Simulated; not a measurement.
# AsS3: candidate structures, part 2 of 3

2 trial structures of AsS3 are relaxed, then compared.

DFT PBE, scalar-relativistic, plane waves, PAW.

### Step 4. A loose first relaxation (candidate A)

File input.yaml:

```yaml
crystal:
  lattice:
    - [0.0, 3.2257865709, 3.2257865709]
    - [3.2257865709, 0.0, 3.2257865709]
    - [3.2257865709, 3.2257865709, 0.0]
  atoms:
    - { symbol: As, position: [0.0, 0.0, 0.0] }
    - { symbol: S, position: [0.5, 0.5, 0.5] }
    - { symbol: S, position: [0.25, 0.25, 0.25] }
    - { symbol: S, position: [0.75, 0.75, 0.75] }
basis:
  ecutwfc: 420
kpoints:
  mp_grid: { grid: [6, 6, 6] }
hamiltonian:
  xc: pbe
scf:
  occupations: { method: gaussian, width: 0.1 }
  lower_state_search: "off"
output:
  forces: true
  stress: true
  eigenvalues: true
relax:
  adjacent_minimum: "off"
  f_tol: 0.04
  max_steps: 70
  cell: { stress_tol: 0.4 }
```

Launch:

```sh
$ dft run input.yaml --threads 1 --pin off --max-ram 2560MiB --backend cpu --events-out ev --progress --plain --runs-dir out
```

Log, shortened:

```text
Warning: RAYON_NUM_THREADS=1 ignored (pool sized by the plan → 1); use --threads N
[...]
Pseudopotentials: kind: paw
Pseudopotential: As, paw, valence charge 15, recommended cutoff 420 eV (normal), As.paw
Pseudopotential: S, paw, valence charge 6, recommended cutoff 420 eV (normal), S.paw
Functional definition: PBE
[...]
Crystal: 4 atoms, lattice volume = 67.133 Å³
[...]
  cell:  # Å, volume = 66.2277 Å³
    - [-5.09537203289559e-35, 3.211218465038682, 3.211218465038682]
    - [3.211218465038682, 1.5923037602798719e-34, 3.211218465038682]
    - [3.211218465038682, 3.211218465038682, 5.732293537007539e-35]
  atoms:
    - { symbol: As, position: [6.53014646311776e-36, -3.94918381340931e-35, 2.954113876172318e-35] }
    - { symbol: S, position: [0.49999999999999994, 0.49999999999999994, 0.49999999999999994] }
    - { symbol: S, position: [0.24999999999999997, 0.24999999999999997, 0.24999999999999997] }
    - { symbol: S, position: [0.75, 0.75, 0.75] }
```

Wall time 4.1 s (1 thread of Arm Neoverse V2, shared host); peak memory 0.33 GiB.

The steps of the relaxation:

```
step  E - E(step 1) (eV/cell)  largest force component (eV/Å)  pressure (GPa)  volume (Å³)
   1                   0.0000                          0.0000           -0.80        67.13
   2                  -0.0015                          0.0000            0.32        66.23
   3                  -0.0014                          0.0000            0.32        66.23
```

Step 1 is the start. Step 3 repeats the geometry before it on a plane-wave basis chosen anew for that cell, so its energy need not be comparable with the rows above.

Lengths and angles in the start's conventional setting:

|  | before | after | change |
| --- | --- | --- | --- |
| a (Å) | 6.452 | 6.422 | -0.5 % |
| b (Å) | 6.452 | 6.422 | -0.5 % |
| c (Å) | 6.452 | 6.422 | -0.5 % |
| volume (Å³/atom) | 16.78 | 16.56 | -1.3 % |
| shortest distance (Å) | 2.794 | 2.781 | -0.5 % |
| space group (0.01 Å) | Fm-3m | Fm-3m | same |

The run keeps the 48 symmetry operations of the start, so it could not have lowered the symmetry.

### Step 5. Relaxing cell and atoms (candidate A)

File input.yaml:

```yaml
crystal:
  lattice:
    - [0.0, 3.211218465, 3.211218465]
    - [3.211218465, 0.0, 3.211218465]
    - [3.211218465, 3.211218465, 0.0]
  atoms:
    - { symbol: As, position: [0.0, 0.0, 0.0] }
    - { symbol: S, position: [0.5, 0.5, 0.5] }
    - { symbol: S, position: [0.25, 0.25, 0.25] }
    - { symbol: S, position: [0.75, 0.75, 0.75] }
basis:
  ecutwfc: 420
kpoints:
  mp_grid: { grid: [12, 12, 12] }
hamiltonian:
  xc: pbe
scf:
  occupations: { method: gaussian, width: 0.1 }
output:
  forces: true
  stress: true
  eigenvalues: true
relax:
  adjacent_minimum: "off"
  f_tol: 0.01
  max_steps: 80
  cell: { stress_tol: 0.05 }
```

Launch:

```sh
$ dft run input.yaml --threads 1 --pin off --max-ram 2560MiB --backend cpu --events-out ev --progress --plain --runs-dir out
```

Log:

```text
Warning: RAYON_NUM_THREADS=1 ignored (pool sized by the plan → 1); use --threads N
Engine: dft, aarch64-unknown-linux-gnu
Pseudopotentials: kind: paw
Pseudopotential: As, paw, valence charge 15, recommended cutoff 420 eV (normal), As.paw
Pseudopotential: S, paw, valence charge 6, recommended cutoff 420 eV (normal), S.paw
Functional definition: PBE
  parameter kappa = 0.804
  parameter beta = 0.06672455060314922
  exchange = pbe_x(kappa = kappa, mu = beta*pi^2/3)
  correlation = pbe_c(beta = beta)
Crystal: 4 atoms, lattice volume = 66.228 Å³
Basis set: ecut = 420 eV, 1291 PW (Γ), exchange–correlation on 64×64×64 points (8 copies of the dense FFT grid, shifted against one another)
Bands: 21, of which v1, the nominal top of the filled ones, is band 17 counted from 1 (16 counted from 0)
Symmetry: 48 space group operations
Space group: Fm-3m (ITA 225), of the structure as read, at distance tolerance 4.0e-5 Å
k-points: 72 of 1728
Non-local potential: As, projectors of the file, l = 0: 2, l = 1: 2, l = 2: 3, l = 3: 1
Non-local potential: S, projectors of the file, l = 0: 2, l = 1: 2, l = 2: 2
PAW form: soft (Blöchl's): semilocal exchange-correlation on the pseudo side does not see the compensation charge
PAW one-centre angular grid: As, 590 points (default); XC on 64 Gauss nodes
PAW one-centre angular grid: S, 110 points (default); XC on 64 Gauss nodes
Initial density: superposition of atomic densities (neutral atoms: chi_scale 0, normalization atom), corrected by the library's trained network
Initial wavefunctions: pseudopotential atomic-orbital guess
Functional: x = pbe(κ = 0.804, μ = 0.2195149727645171), c = pbe(β = 0.06672455060314922)
SCF iter   1: F=—  HF=-7559.184448 eV  |F-HF|=—  |Δ(HF+E_count)|=         —  Δρ=2.18e-3  dr2=5.00e-3  ethr=1.77e-3  ⟨swp⟩=5.8  Hψ=7129  notcnv=0
preconditioner: auto → Kerker (q_TF=auto, 2.429 Å⁻¹)  [metal: Δε(μ)=0.020 eV  Ē_g=8.306 eV  σ=0.100 eV  W_gap=0.11  n_scr=14 (ndim 8)  ℏωp=21.9 eV  f_vac=0.000  D(μ)=3.68/eV (n_scr^D=26)]
SCF iter   2: F=—  HF=-7559.182822 eV  |F-HF|=—  |Δ(HF+E_count)|=   1.63e-3  Δρ=1.29e-3  dr2=1.75e-3  ethr=1.52e-5  ⟨swp⟩=1.7  Hψ=2239  notcnv=0
SCF iter   3: F=—  HF=-7559.182883 eV  |F-HF|=—  |Δ(HF+E_count)|=   6.12e-5  Δρ=2.14e-4  dr2=7.47e-5  ethr=5.30e-6  ⟨swp⟩=1.8  Hψ=1921  notcnv=0
SCF iter   4: F=—  HF=-7559.182857 eV  |F-HF|=—  |Δ(HF+E_count)|=   2.63e-5  Δρ=8.98e-5  dr2=5.77e-6  ethr=2.26e-7  ⟨swp⟩=2.2  Hψ=2398  notcnv=0
SCF iter   5: F=—  HF=-7559.182858 eV  |F-HF|=—  |Δ(HF+E_count)|=   1.04e-6  Δρ=2.94e-5  dr2=3.48e-7  ethr=1.75e-8  ⟨swp⟩=2.4  Hψ=2613  notcnv=0
SCF iter   6: F=-7559.182858 eV  HF=-7559.182858 eV  |F-HF|=6.31e-9  |Δ(HF+E_count)|=   5.95e-8  Δρ=5.68e-6  dr2=8.07e-9  ethr=3.03e-10  ⟨swp⟩=5.2  Hψ=6258  notcnv=0
SCF 1 converged in 6 iterations: F = -7559.182858 eV  dr2 = 8.07e-9
relax step   1: F+E_penalty+E_count = -7559.18285812 eV  Δ(F+E_penalty+E_count) = +0.000e0 eV  max|allowed force component| = 1.041e-17 eV/Å  Δτ_max = 0.0000 Å  P = +0.390 GPa  Ω = 66.228 Å³  (6 SCF iters, dr2 threshold 1.00e-7 eV, accepted)
Crystal: 4 atoms, lattice volume = 66.639 Å³
Initial density: handed on by an earlier stage of this run
Initial wavefunctions: those handed on with the density
iter 1 solved again at ethr=1.99e-7 eV; its pass at ethr=3.10e-3 eV (dr2=6.56e-5 eV) is discarded
SCF iter   1: F=—  HF=-7559.183181 eV  |F-HF|=—  |Δ(HF+E_count)|=         —  Δρ=2.08e-4  dr2=6.09e-5  ethr=1.99e-7  ⟨swp⟩=2.2  Hψ=7912  notcnv=0
preconditioner: auto → Kerker (q_TF=auto, 2.427 Å⁻¹)  [metal: Δε(μ)=0.023 eV  Ē_g=8.264 eV  σ=0.100 eV  W_gap=0.13  n_scr=14 (ndim 8)  ℏωp=21.8 eV  f_vac=0.000  D(μ)=3.75/eV (n_scr^D=26)]
SCF iter   2: F=—  HF=-7559.183159 eV  |F-HF|=—  |Δ(HF+E_count)|=   2.26e-5  Δρ=1.35e-4  dr2=2.53e-5  ethr=1.85e-7  ⟨swp⟩=1.0  Hψ=1512  notcnv=0
SCF iter   3: F=—  HF=-7559.183154 eV  |F-HF|=—  |Δ(HF+E_count)|=   4.78e-6  Δρ=3.17e-5  dr2=1.29e-6  ethr=7.67e-8  ⟨swp⟩=2.0  Hψ=2703  notcnv=0
iter 4 did not close the SCF: its close was put off for the readings that it lacked (scf_convergence_deferred on its scf_iter line)
SCF iter   4: F=-7559.183153 eV  HF=-7559.183153 eV  |F-HF|=7.78e-9  |Δ(HF+E_count)|=   7.56e-7  Δρ=1.15e-5  dr2=5.20e-8  ethr=3.91e-9  ⟨swp⟩=2.0  Hψ=2670  notcnv=0
iter 5 did not close the SCF: its close was put off for the readings that it lacked (scf_convergence_deferred on its scf_iter line)
SCF iter   5: F=-7559.183153 eV  HF=-7559.183153 eV  |F-HF|=2.82e-11  |Δ(HF+E_count)|=   2.82e-8  Δρ=1.02e-6  dr2=4.40e-10  ethr=1.58e-10  ⟨swp⟩=2.0  Hψ=2706  notcnv=0
SCF iter   6: F=-7559.183153 eV  HF=-7559.183153 eV  |F-HF|=9.09e-13  |Δ(HF+E_count)|=  1.87e-10  Δρ=2.81e-7  dr2=3.93e-11  ethr=1.33e-12  ⟨swp⟩=1.0  Hψ=4500  notcnv=0
SCF 2 converged in 6 iterations: F = -7559.183153 eV  dr2 = 3.93e-11
relax step   2: F+E_penalty+E_count = -7559.18315310 eV  Δ(F+E_penalty+E_count) = -2.950e-4 eV  max|allowed force component| = 3.816e-17 eV/Å  Δτ_max = 0.0000 Å  P = -0.130 GPa  Ω = 66.639 Å³  energy of the carried Pulay correction = -3.565e-5 eV  (6 SCF iters, dr2 threshold 3.81e-7 eV, accepted)
Crystal: 4 atoms, lattice volume = 66.536 Å³
iter 1 solved again at ethr=1.24e-8 eV; its pass at ethr=3.10e-3 eV (dr2=4.08e-6 eV) is discarded
SCF iter   1: F=—  HF=-7559.183219 eV  |F-HF|=—  |Δ(HF+E_count)|=         —  Δρ=5.22e-5  dr2=3.78e-6  ethr=1.24e-8  ⟨swp⟩=2.1  Hψ=7921  notcnv=0
preconditioner: auto → Kerker (q_TF=auto, 2.427 Å⁻¹)  [metal: Δε(μ)=0.022 eV  Ē_g=8.273 eV  σ=0.100 eV  W_gap=0.12  n_scr=14 (ndim 8)  ℏωp=21.8 eV  f_vac=0.000  D(μ)=3.74/eV (n_scr^D=26)]
SCF iter   2: F=—  HF=-7559.183205 eV  |F-HF|=—  |Δ(HF+E_count)|=   1.43e-5  Δρ=3.36e-5  dr2=1.57e-6  ethr=1.15e-8  ⟨swp⟩=1.0  Hψ=1512  notcnv=0
SCF iter   3: F=—  HF=-7559.183204 eV  |F-HF|=—  |Δ(HF+E_count)|=   2.96e-7  Δρ=7.94e-6  dr2=8.07e-8  ethr=4.76e-9  ⟨swp⟩=2.0  Hψ=2702  notcnv=0
iter 4 did not close the SCF: its close was put off for the readings that it lacked (scf_convergence_deferred on its scf_iter line)
SCF iter   4: F=-7559.183204 eV  HF=-7559.183204 eV  |F-HF|=5.58e-10  |Δ(HF+E_count)|=   4.69e-8  Δρ=2.91e-6  dr2=3.17e-9  ethr=2.45e-10  ⟨swp⟩=2.0  Hψ=2670  notcnv=0
iter 5 did not close the SCF: its close was put off for the readings that it lacked (scf_convergence_deferred on its scf_iter line)
SCF iter   5: F=-7559.183204 eV  HF=-7559.183204 eV  |F-HF|=1.82e-12  |Δ(HF+E_count)|=   1.75e-9  Δρ=2.76e-7  dr2=3.29e-11  ethr=9.60e-12  ⟨swp⟩=2.0  Hψ=2708  notcnv=0
SCF iter   6: F=-7559.183204 eV  HF=-7559.183204 eV  |F-HF|=9.09e-13  |Δ(HF+E_count)|=  8.19e-12  Δρ=7.18e-8  dr2=2.52e-12  ethr=1.00e-12  ⟨swp⟩=1.0  Hψ=3318  notcnv=0
SCF 3 converged in 6 iterations: F = -7559.183204 eV  dr2 = 2.52e-12
relax step   3: F+E_penalty+E_count = -7559.18320436 eV  Δ(F+E_penalty+E_count) = -5.126e-5 eV  max|allowed force component| = 1.029e-16 eV/Å  Δτ_max = 0.0000 Å  P = -0.001 GPa  Ω = 66.536 Å³  energy of the carried Pulay correction = -2.672e-5 eV  (6 SCF iters, dr2 threshold 4.23e-8 eV, accepted)
Initial wavefunctions: pseudopotential atomic-orbital guess (no wavefunctions were taken with the density)
iter 1 solved again at ethr=5.29e-8 eV; its pass at ethr=3.10e-3 eV (dr2=1.74e-5 eV) is discarded
SCF iter   1: F=—  HF=-7559.183246 eV  |F-HF|=—  |Δ(HF+E_count)|=         —  Δρ=2.11e-6  dr2=5.60e-10  ethr=5.29e-8  ⟨swp⟩=3.0  Hψ=11337  notcnv=0
eigensolver tolerance schedule: the retry pair's looser diagonalisation over-reported the residual by 31124.22 of it (diagonalisation noise at 1.13 of the residual, at the tolerance the schedule requests for it); recorded, not acted on — ethr = c·dr2/N_el stays at c = 1.0e-1
SCF iter   2: F=—  HF=-7559.183231 eV  |F-HF|=—  |Δ(HF+E_count)|=   1.51e-5  Δρ=1.37e-6  dr2=5.41e-10  ethr=1.70e-12  ⟨swp⟩=2.7  Hψ=2977  notcnv=0
SCF iter   3: F=—  HF=-7559.183231 eV  |F-HF|=—  |Δ(HF+E_count)|=  4.67e-10  Δρ=6.35e-7  dr2=1.22e-10  ethr=1.64e-12  ⟨swp⟩=2.0  Hψ=1610  notcnv=0
iter 4 did not close the SCF: its close was put off for the readings that it lacked (scf_convergence_deferred on its scf_iter line)
SCF iter   4: F=-7559.183231 eV  HF=-7559.183231 eV  |F-HF|=2.73e-12  |Δ(HF+E_count)|=  4.55e-11  Δρ=6.71e-8  dr2=1.60e-12  ethr=1.00e-12  ⟨swp⟩=2.0  Hψ=2204  notcnv=0
iter 5 did not close the SCF: its close was put off for the readings that it lacked (scf_convergence_deferred on its scf_iter line)
SCF iter   5: F=-7559.183231 eV  HF=-7559.183231 eV  |F-HF|=9.09e-13  |Δ(HF+E_count)|=    0.00e0  Δρ=1.43e-8  dr2=7.40e-14  ethr=1.00e-12  ⟨swp⟩=1.0  Hψ=1512  notcnv=0
iter 6 did not close the SCF: its close was put off for the readings that it lacked (scf_convergence_deferred on its scf_iter line)
SCF iter   6: F=-7559.183231 eV  HF=-7559.183231 eV  |F-HF|=9.09e-13  |Δ(HF+E_count)|=  9.09e-13  Δρ=5.18e-9  dr2=1.01e-14  ethr=1.00e-12  ⟨swp⟩=1.0  Hψ=1512  notcnv=0
iter 7 did not close the SCF: its close was put off for the readings that it lacked (scf_convergence_deferred on its scf_iter line)
SCF iter   7: F=-7559.183231 eV  HF=-7559.183231 eV  |F-HF|=0.00e0  |Δ(HF+E_count)|=  9.09e-13  Δρ=5.68e-10  dr2=2.96e-16  ethr=1.00e-12  ⟨swp⟩=1.0  Hψ=1512  notcnv=0
SCF iter   8: F=-7559.183231 eV  HF=-7559.183231 eV  |F-HF|=1.82e-12  |Δ(HF+E_count)|=    0.00e0  Δρ=3.39e-10  dr2=2.69e-17  ethr=1.00e-12  ⟨swp⟩=1.0  Hψ=3312  notcnv=0
SCF 4 converged in 8 iterations: F = -7559.183231 eV  dr2 = 2.69e-17
relax step   4: F+E_penalty+E_count = -7559.18323111 eV  Δ(F+E_penalty+E_count) = -2.675e-5 eV  max|allowed force component| = 7.864e-17 eV/Å  Δτ_max = 0.0000 Å  P = -0.001 GPa  Ω = 66.536 Å³  stress off target by 8.27e-4 GPa  SCF on the basis re-selected at this cell (its energy is not comparable with the rows above)  (8 SCF iters)
basis re-selected at this cell: Δ(F+E_penalty+E_count) = -2.675e-5 eV, ΔP = +0.000 GPa vs the last step (what re-selecting the basis moved, of the pressure what is left beyond the Pulay correction that the steps carried, after the strain that the cell walked since its last selection, with what the two solves' SCF thresholds leave and, on support functions, any second-order correction that the steps lacked; it is no measure of the basis error at this ecutwfc). This SCF's stress stands 8.27e-4 GPa from its target on what of the cell is left free (relax.cell.stress_tol is 5.00e-2 GPa) and its largest allowed force component is 7.86e-17 eV/Å (relax.f_tol is 1.00e-2 eV/Å): within both
SCF converged after 8 iterations
Free energy (F): -7559.183231 eV
Harris-Foulkes:  -7559.183231 eV  (|F-HF|=1.82e-12)
Internal energy: -7559.164516 eV  (E = F + TS)
E sigma→0 (E₀):  -7559.173874 eV
Entropy (-TS):   -0.018715 eV (-4.679 meV/atom)
Fermi energy:    10.042253 eV
--- Per-component energies (eV) ---
  E_band       = -181.595642
  E_kinetic    = 414.959189
  E_local      = -1946.031339  (includes V_loc(G=0)·N_el)
  E_nonlocal   = -583.081222
  E_hartree    = 1025.560147
  E_xc         = -367.578797
  E_vxc        = -337.826129  (∫ρ·V_xc dr)
  E_paw        = -3634.304864  (= ΣΔE_a)
  E_vpaw       = 219.263551  (= ΣTr[D̂ρ^β])
  E_aug_tail   = 0.000013  (compensation charges beyond the density's cutoff)
  E_ewald      = -2468.687645
  E_smearing   = -0.018715  (= −TS)
  E_closure    = 0.000000  (closes the sum)
  Σ components = -7559.183231   (vs F -7559.183231, Δ=0.00e0)
--- Forces (eV/Å), atoms counted from 1 ---
  atom   1  As     0.00000000     0.00000000     0.00000000
  atom   2  S      0.00000000    -0.00000000    -0.00000000
  atom   3  S      0.00000000     0.00000000     0.00000000
  atom   4  S     -0.00000000    -0.00000000    -0.00000000
  max |Σ_I F_I| component: 4.63e-18 eV/Å
--- Stress (GPa, compression-positive) ---
       -0.000827      -0.000000       0.000000
        0.000000      -0.000827       0.000000
        0.000000      -0.000000      -0.000827
  P = ⅓ Tr σ = -0.0008 GPa (-0.008 kbar)
--- Band table (eV; the first three rows and the last of 72) ---
  k-point 0: bands = ["-26.5735", "-26.5735", "-26.5713", "-26.5713", "-26.5713", "-6.3098", "-1.4009", "-0.6502", "2.0884", "5.9328", "5.9328", "5.9328", "6.1885", "6.1885", "6.1885", "7.0977", "7.0977", "7.0977", "13.9466", "13.9466", "13.9466"]
  k-point 1: bands = ["-26.5735", "-26.5735", "-26.5713", "-26.5713", "-26.5713", "-6.2461", "-1.4606", "-0.7258", "1.9289", "5.2839", "5.6245", "5.6245", "6.4776", "6.4776", "6.9167", "7.1217", "7.1217", "7.6325", "13.5769", "13.8472", "13.8472"]
  k-point 2: bands = ["-26.5735", "-26.5735", "-26.5713", "-26.5712", "-26.5712", "-6.0561", "-1.6596", "-0.9263", "1.5252", "4.9627", "5.3086", "5.3086", "6.4422", "6.4422", "7.5277", "7.5277", "7.7043", "8.8853", "12.6730", "13.6375", "13.6375"]
  k-point 71: bands = ["-26.5735", "-26.5734", "-26.5712", "-26.5712", "-26.5709", "-3.1008", "-3.0820", "-3.0820", "-1.4767", "5.0286", "5.0286", "5.1864", "5.4328", "9.4795", "9.5021", "10.1820", "10.1820", "11.3168", "12.2157", "12.2157", "12.5535"]
--- Relaxed structure (3 steps of the walk, 3 accepted, 1 SCFs on fresh bases) ---
  F+E_penalty+E_count = -7559.18323111 eV   max|allowed force component| = 7.864e-17 eV/Å   (the final SCF, on the basis selected at the relaxed cell)
  cell:  # Å, volume = 66.5359 Å³
    - [-3.5667604230269136e-34, 3.2161928176831336, 3.2161928176831336]
    - [3.2161928176831336, -1.0978934427129717e-33, 3.2161928176831336]
    - [3.2161928176831336, 3.2161928176831336, -2.3168019712072124e-34]
  atoms:
    - { symbol: As, position: [-3.3581734034602834e-34, 4.170726028610083e-34, 4.058858499967405e-35] }
    - { symbol: S, position: [0.5, 0.5, 0.5] }
    - { symbol: S, position: [0.25, 0.25, 0.25] }
    - { symbol: S, position: [0.7500000000000001, 0.7500000000000001, 0.7500000000000001] }
```

Run time: 19 s. Hardware: 1 thread of Arm Neoverse V2, shared host; peak memory 0.39 GiB.

The steps of the relaxation:

```
step  E - E(step 1) (eV/cell)  largest force component (eV/Å)  pressure (GPa)  volume (Å³)
   1                   0.0000                          0.0000            0.39        66.23
   2                  -0.0003                          0.0000           -0.13        66.64
   3                  -0.0003                          0.0000            0.00        66.54
   4                  -0.0004                          0.0000            0.00        66.54
```

Step 1 is the start. Step 4 repeats the geometry before it on a plane-wave basis chosen anew for that cell, so its energy need not be comparable with the rows above.

Lengths and angles in the start's conventional setting:

|  | before | after | change |
| --- | --- | --- | --- |
| a (Å) | 6.422 | 6.432 | +0.2 % |
| b (Å) | 6.422 | 6.432 | +0.2 % |
| c (Å) | 6.422 | 6.432 | +0.2 % |
| volume (Å³/atom) | 16.56 | 16.63 | +0.5 % |
| shortest distance (Å) | 2.781 | 2.785 | +0.2 % |
| space group (0.01 Å) | Fm-3m | Fm-3m | same |

The run keeps the 48 symmetry operations of the start, so it could not have lowered the symmetry.

### Step 6. Candidate B: ReO3 type (Pm-3m, No. 221)

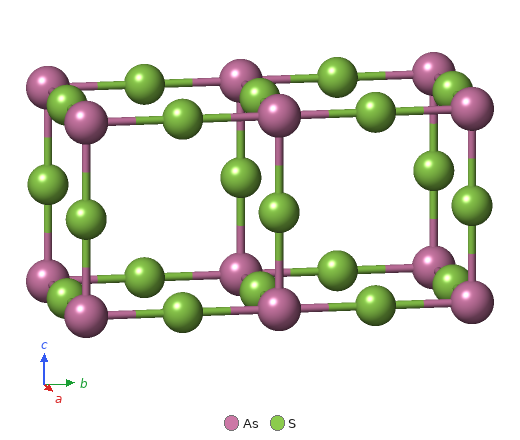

The start of candidate B, seen slightly off an axis (arsenic pink, sulfur green); 1×2×1 cells, with atoms on the faces drawn twice.

```
As S
1.0
     4.73298    0.00000    0.00000
     0.00000    4.73298    0.00000
     0.00000    0.00000    4.73298
As S
1 3
Cartesian
  0.0000 0.0000 0.0000
  2.3665 0.0000 0.0000
  0.0000 2.3665 0.0000
  0.0000 0.0000 2.3665
```

### Step 7. Quick check of gap, pressure and forces (candidate B)

File input.yaml:

```yaml
crystal:
  lattice:
    - [4.7329824653, 0.0, 0.0]
    - [0.0, 4.7329824653, 0.0]
    - [0.0, 0.0, 4.7329824653]
  atoms:
    - { symbol: As, position: [0.0, 0.0, 0.0] }
    - { symbol: S, position: [0.5, 0.0, 0.0] }
    - { symbol: S, position: [0.0, 0.5, 0.0] }
    - { symbol: S, position: [0.0, 0.0, 0.5] }
basis:
  ecutwfc: 420
kpoints:
  mp_grid: { grid: [4, 4, 4] }
hamiltonian:
  xc: pbe
scf:
  occupations: { method: gaussian, width: 0.1 }
  lower_state_search: "off"
output:
  forces: true
  stress: true
  eigenvalues: true
```

Launch:

```sh
$ dft run input.yaml --threads 1 --pin off --max-ram 2560MiB --backend cpu --events-out ev --progress --plain --runs-dir out
```

Log, shortened:

```text
Warning: RAYON_NUM_THREADS=1 ignored (pool sized by the plan → 1); use --threads N
[...]
Pseudopotentials: kind: paw
Pseudopotential: As, paw, valence charge 15, recommended cutoff 420 eV (normal), As.paw
Pseudopotential: S, paw, valence charge 6, recommended cutoff 420 eV (normal), S.paw
Functional definition: PBE
[...]
Crystal: 4 atoms, lattice volume = 106.024 Å³
[...]
--- Stress (GPa, compression-positive) ---
        1.208661      -0.000000       0.000000
       -0.000000       1.208661       0.000000
        0.000000      -0.000000       1.208661
  P = ⅓ Tr σ = 1.2087 GPa (12.087 kbar)
--- Band table (eV; the first three rows and the last of 10) ---
  k-point 0: bands = ["-33.5808", "-33.5808", "-33.5571", "-33.5571", "-33.5571", "-12.0195", "-7.9008", "-7.9008", "-3.3195", "-3.0927", "-3.0927", "-3.0927", "2.8310", "2.8310", "2.8310", "2.9254", "2.9254", "2.9254", "9.1415", "9.2656", "9.2656"]
[...]
```

It took 1.3 s on 1 thread of Arm Neoverse V2, shared host; peak memory 0.32 GiB.

Read-out: pressure 1.2 GPa, largest force 0.00 eV/Å, gap on this mesh none (metal). The gap decides the next run's mesh: 10×10×10 points.

[end of part 2 of 3]
